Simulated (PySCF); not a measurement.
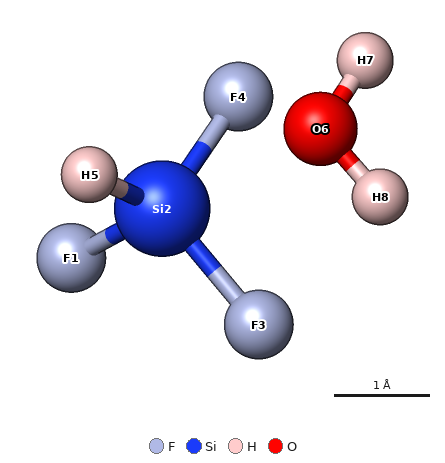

Figure 1. The starting structure (ball-and-stick view, seen at a tilt; atoms are numbered from 1 in the order of the input). Bond lengths as drawn: F–Si 1.56 to 1.63 Å, H–O 0.95 to 0.97 Å and H–Si 1.41 Å.

# Geometry relaxation of SiH3OF3

SiH3OF3, SMILES F[SiH](F)F.O, computed with PBE0-D3(BJ)/def2-SVPD geometry optimisation, gas phase (PySCF 2.14.0).

### Input
```
{"job": {"xc": "PBE0", "basis": "def2-SVPD", "d3": "d3bj", "grid": 2, "kind": "geom", "shake": 0.01}, "charge": 0, "multiplicity": 1, "parts": [{"atoms": "0-4", "charge": 0, "multiplicity": 1}, {"atoms": "5-7", "charge": 0, "multiplicity": 1}]}
F     -0.538929     0.810712    -0.570146
Si     0.154957    -0.061578     0.527649
F     -0.324103    -1.521823     0.108026
F      1.716124     0.048667     0.081198
H     -0.207931     0.426442     1.805011
O      1.360457    -1.546198     2.202983
H      2.298186    -1.469311     1.959245
H      1.094897    -2.429938     1.958519
```

The first line tells a small driver script what to run in PySCF; the rest is the geometry in Å.

Launch command:
```bash
OMP_NUM_THREADS=1 python <driver script> task.json out
```

### Output
```
step   0  E = -665.39913841  max force = 0.036749
step   1  E = -665.40372209  max force = 0.008418
step   2  E = -665.40419088  max force = 0.000997
step   3  E = -665.40420723  max force = 0.000736
step   4  E = -665.40421299  max force = 0.000475
step   5  E = -665.40421651  max force = 0.000342
optimisation converged
```

### Trajectory as extended XYZ (Å, eV, eV/Å), 6 frames, from step=0 to step=5
```
8
Properties=species:S:1:pos:R:3:forces:R:3 step=0 energy=-18106.43281
F    -0.5389    0.8107   -0.5702   -1.1396   1.4990  -1.3459
Si    0.1550   -0.0616    0.5276    1.8897  -0.9800  -0.0313
F    -0.3241   -1.5218    0.1080   -0.4353  -1.0439   0.0926
F     1.7161    0.0487    0.0812   -0.0058   0.1298   0.3393
H    -0.2079    0.4264    1.8050   -0.2658   0.3706   0.9589
O     1.3605   -1.5462    2.2030    0.5155   0.5011   0.0103
H     2.2982   -1.4693    1.9592   -0.4789  -0.0626   0.0947
H     1.0949   -2.4299    1.9585   -0.0799  -0.4139  -0.1187
8
Properties=species:S:1:pos:R:3:forces:R:3 step=1 energy=-18106.55754
F    -0.5558    0.8641   -0.6087    0.0448  -0.0553  -0.2087
Si    0.1977   -0.0828    0.4651   -0.2136  -0.0104   0.4329
F    -0.3487   -1.5736    0.1397    0.0859   0.1142  -0.1548
F     1.7661    0.0892    0.1218    0.0674  -0.0536  -0.1826
H    -0.1935    0.4336    1.7693   -0.0364   0.0438   0.1031
O     1.3424   -1.5361    2.1856   -0.1040  -0.1042  -0.0124
H     2.2740   -1.4770    1.9601    0.1339  -0.0066  -0.0052
H     1.0785   -2.4401    1.9788    0.0220   0.0722   0.0277
8
Properties=species:S:1:pos:R:3:forces:R:3 step=2 energy=-18106.57030
F    -0.5449    0.8527   -0.6326   -0.0358   0.0512  -0.0362
Si    0.1813   -0.0693    0.4829   -0.0116  -0.0512   0.0382
F    -0.3547   -1.5542    0.1250    0.0242   0.0020   0.0266
F     1.7482    0.0852    0.1142    0.0493  -0.0085  -0.0130
H    -0.2178    0.4560    1.7873   -0.0002  -0.0091  -0.0035
O     1.3540   -1.5432    2.1858   -0.0394   0.0232  -0.0094
H     2.2895   -1.4901    1.9656    0.0014  -0.0100  -0.0034
H     1.0836   -2.4437    1.9794    0.0120   0.0023   0.0008
8
Properties=species:S:1:pos:R:3:forces:R:3 step=3 energy=-18106.57074
F    -0.5443    0.8506   -0.6299   -0.0115   0.0177  -0.0124
Si    0.1860   -0.0713    0.4847    0.0014  -0.0354   0.0379
F    -0.3467   -1.5583    0.1317   -0.0039  -0.0031  -0.0094
F     1.7531    0.0824    0.1122    0.0197  -0.0010  -0.0100
H    -0.2124    0.4532    1.7894   -0.0024   0.0076  -0.0084
O     1.3478   -1.5398    2.1823    0.0072   0.0165  -0.0026
H     2.2840   -1.4873    1.9638   -0.0026   0.0014   0.0059
H     1.0810   -2.4417    1.9778   -0.0079  -0.0037  -0.0009
8
Properties=species:S:1:pos:R:3:forces:R:3 step=4 energy=-18106.57090
F    -0.5423    0.8485   -0.6268    0.0025  -0.0025  -0.0031
Si    0.1890   -0.0768    0.4858    0.0147   0.0011   0.0244
F    -0.3458   -1.5626    0.1312   -0.0059  -0.0091  -0.0088
F     1.7563    0.0758    0.1099   -0.0040  -0.0009  -0.0086
H    -0.2097    0.4505    1.7892   -0.0043   0.0080  -0.0054
O     1.3458   -1.5344    2.1812    0.0044  -0.0034  -0.0080
H     2.2827   -1.4854    1.9649    0.0008   0.0067   0.0052
H     1.0773   -2.4362    1.9772   -0.0082   0.0001   0.0045
8
Properties=species:S:1:pos:R:3:forces:R:3 step=5 energy=-18106.57099
F    -0.5383    0.8438   -0.6252    0.0079  -0.0126   0.0026
Si    0.1933   -0.0818    0.4880    0.0151   0.0176  -0.0029
F    -0.3442   -1.5668    0.1331   -0.0091  -0.0099  -0.0038
F     1.7600    0.0691    0.1059   -0.0133  -0.0021   0.0034
H    -0.2070    0.4521    1.7881   -0.0001   0.0051   0.0007
O     1.3428   -1.5300    2.1793    0.0037  -0.0038  -0.0095
H     2.2806   -1.4828    1.9662   -0.0016   0.0026   0.0046
H     1.0727   -2.4319    1.9774   -0.0026   0.0030   0.0048
```

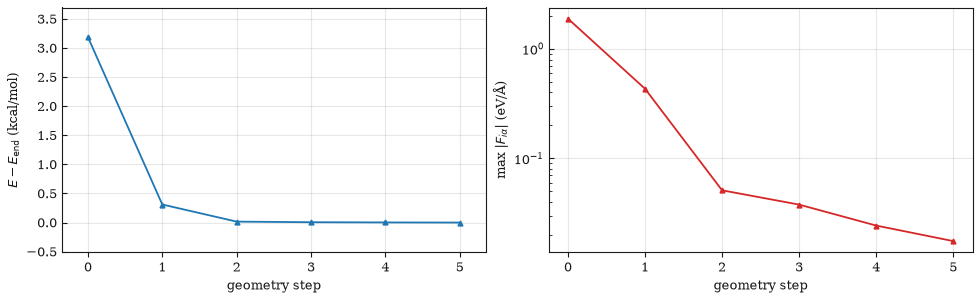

Figure 2. Progress of the relaxation, step by step (steps are counted from 0).

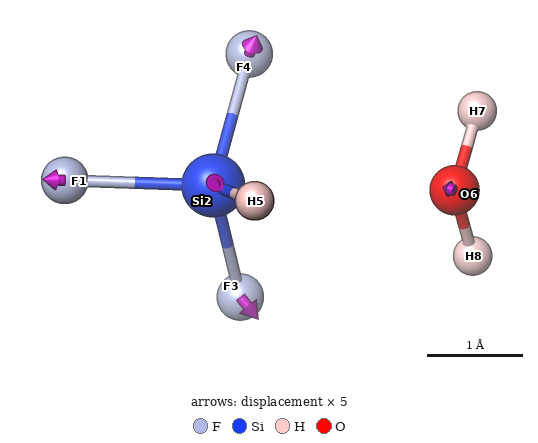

Figure 3. The starting structure with the displacements as pink arrows, magnified 5 times (ball-and-stick view, seen at a tilt). The two geometries are laid on each other by the best rigid fit. The largest move after the best rigid fit is that of F3, 0.062 Å. Largest moves by element: F 0.062 Å, Si 0.042 Å, O 0.030 Å, H 0.013 Å. Distances before and after: F1–Si2 1.564 → 1.622 Å, Si2–H5 1.415 → 1.461 Å, Si2–F3 1.593 → 1.619 Å, O6–H7 0.972 → 0.963 Å. Among the angles that change: F3–Si2–F4 106.2° → 110.8°, F1–Si2–H5 109.1° → 106.2°, F3–Si2–H5 118.5° → 116.1°. Over 5 geometry steps the energy falls by 3.19 kcal/mol. Largest force component: 1.9 eV/Å at the start, 0.018 eV/Å at the end. (Atoms are counted from 1 in the order of the input.)

### Key numbers

| quantity | value |
| --- | --- |
| outcome | converged |
| total energy | −665.404217 hartree |
| dipole moment | 3.16 D |
| point group | Cs |
| hardware | 1 CPU thread, shared host |
| wall time | 26 s |
| peak memory | 0.57 GiB |

Hardware: one thread of Intel Xeon 6975P-C. The machine was shared with other jobs.
